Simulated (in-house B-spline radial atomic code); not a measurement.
System: Nd⁴²⁺ in [Ne] 3s2 3p6. All runs are linear response, non-relativistic, without spin-orbit coupling, computed with an in-house B-spline radial code. Wanted, and plotted below: the lowest ¹P (full response) and ³P (Tamm-Dancoff) excitations, 3p→3d, by B97-1, BLYP, LDA (VWN5), PBE, PBEsol and TDHF.

The ¹P energy runs from 235.3 eV (TDHF) to 238.2 eV (PBE), the ³P energy from 173.7 eV (TDHF) to 177.0 eV (PBE). The gap between the two (full singlet less Tamm-Dancoff triplet) is smallest for LDA (VWN5) (60.6 eV) and largest for TDHF (61.6 eV). Relativity, absent here, matters at this nuclear charge. Spin-orbit splitting, absent here, is large and would split and mix these terms.

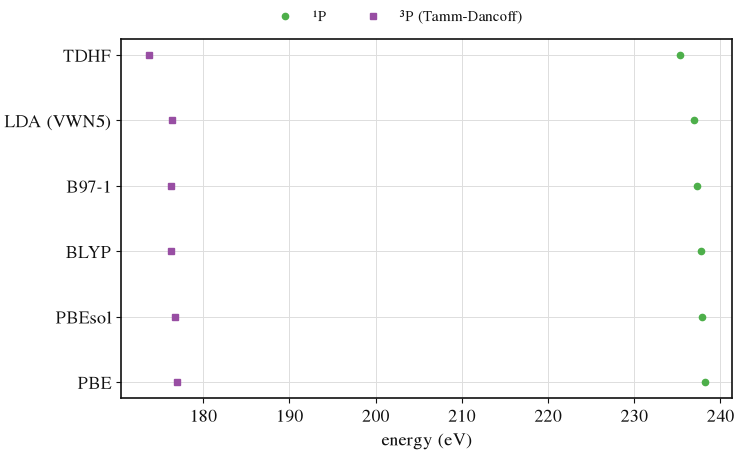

Cost: 6 timed runs behind this took 0.4 to 0.7 s of wall time each (median 0.5 s), on one thread of Arm Neoverse N1. The hosts were shared, so the times are rough.
